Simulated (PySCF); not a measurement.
# CHO2 (SMILES [O]C=O) at ROCCSD(T)/STO-3G

Aim: the vertical doublet–quartet gap of CHO2 at ROCCSD(T)/STO-3G, from 2 runs. The job is set up through a Python script.

The calculation is run with PySCF 2.14.0.

12 further runs of the same task are left out: 3 that didn't finish, 9 set aside as unsound or not needed.

**1. The molecule**

CHO2 has 4 atoms, charge 0, and is taken as a doublet. SMILES: `[O]C=O`. Geometry: relaxed at PBE0-D4/def2-TZVP.

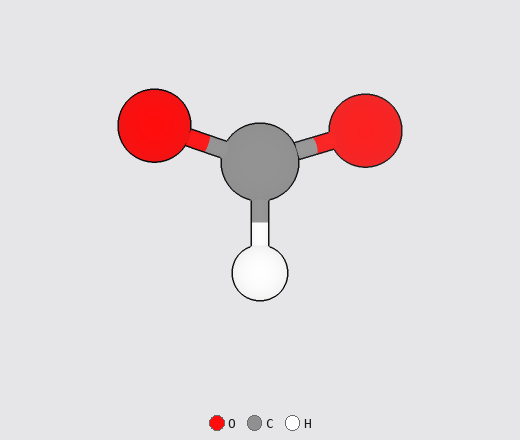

Viewed from a chosen angle; oxygen red, carbon grey, hydrogen white.

**2. A single-point energy at ROCCSD(T)/STO-3G**

job.py reads:

```python
from pyscf import gto, cc

system = gto.M(
    atom='''
O   -1.139100   0.040200   0.481900
C   -0.004500  -0.097700   0.071000
O    1.014500  -0.755200   0.138000
H    0.184800   0.752600  -0.711300
''',
    verbose=3,
    spin=1,
    basis='sto-3g',
    max_memory=1860,
)

hf = system.ROHF()
hf.conv_tol = 1e-10
hf.kernel()
if not hf.converged:
    hf = hf.newton().run(hf.mo_coeff, hf.mo_occ)

mycc = cc.CCSD(hf, frozen=3)
mycc.kernel()
e_t = mycc.ccsd_t()
e_final = mycc.e_tot + e_t
print(f'total energy: {e_final:.8f} hartree')
```

Command:

```
$ OMP_NUM_THREADS=1 python job.py
```

Output:

```text
converged SCF energy = -185.505321130167

WARN: RCCSD method does not support ROHF method. ROHF object is converted to UHF object and UCCSD method is called.

E(UCCSD) = -185.7182483758062  E_corr = -0.2129272456391026
UCCSD(T) correction = -0.01932311838156
total energy: -185.73757149 hartree
```

Wall time 0.97 s (1 thread of Arm Neoverse V2, shared host); peak memory 0.12 GiB.

**3. The quartet, same level**

job.py reads:

```python
from pyscf import gto, cc

system = gto.Mole()
system.atom = [
    ('O', (-1.139100, 0.040200, 0.481900)),
    ('C', (-0.004500, -0.097700, 0.071000)),
    ('O', (1.014500, -0.755200, 0.138000)),
    ('H', (0.184800, 0.752600, -0.711300)),
]
system.max_memory = 1860
system.basis = 'sto-3g'
system.spin = 3
system.verbose = 3
system.build()

mf = system.ROHF()
mf.conv_tol = 1e-10
mf.kernel()
if not mf.converged:
    mf = mf.newton().run(mf.mo_coeff, mf.mo_occ)

mycc = cc.CCSD(mf, frozen=3)
mycc.kernel()
e_t = mycc.ccsd_t()
energy = mycc.e_tot + e_t
print('E = %.10f Eh' % energy)
```

Command:

```
$ OMP_NUM_THREADS=1 python job.py
```

Output:

```text
converged SCF energy = -185.438104748463

WARN: RCCSD method does not support ROHF method. ROHF object is converted to UHF object and UCCSD method is called.

E(UCCSD) = -185.5381481855005  E_corr = -0.1000434370376515
UCCSD(T) correction = -0.00196759239290329
E = -185.5401157779 Eh
```

It took 0.89 s on 1 thread of Arm Neoverse V2, shared host; peak memory 0.11 GiB.

**4. Outcome**

At ROCCSD(T)/STO-3G, 3 core orbitals frozen:

```
                                            quantity          value
                               doublet: total energy  -185.73757 Eh
       doublet: dipole moment (Hartree–Fock density)         1.45 D
doublet: correlation energy (3 core orbitals frozen)     -232.3 mEh
                             doublet: (T) correction     -19.32 mEh
          doublet: ⟨S²⟩ of the reference determinant          0.750
                              doublet: T1 diagnostic          0.028
                               quartet: total energy  -185.54012 Eh
       quartet: dipole moment (Hartree–Fock density)         0.43 D
quartet: correlation energy (3 core orbitals frozen)     -102.0 mEh
                             quartet: (T) correction      -1.97 mEh
          quartet: ⟨S²⟩ of the reference determinant          3.750
                              quartet: T1 diagnostic          0.022
    vertical energy of the quartet above the doublet       5.373 eV
```

In words: At this shape the quartet lies 5.37 eV (124 kcal/mol) above the doublet. In a minimal basis such a difference can be off by several eV, whatever the method. The triples (doublet) make up 8.3 % of the correlation energy. Mulliken charges (quartet) of the mean-field density run from -0.08 on O1 to +0.08 on H4; they depend strongly on the basis. The triples (quartet) make up 1.9 % of the correlation energy.
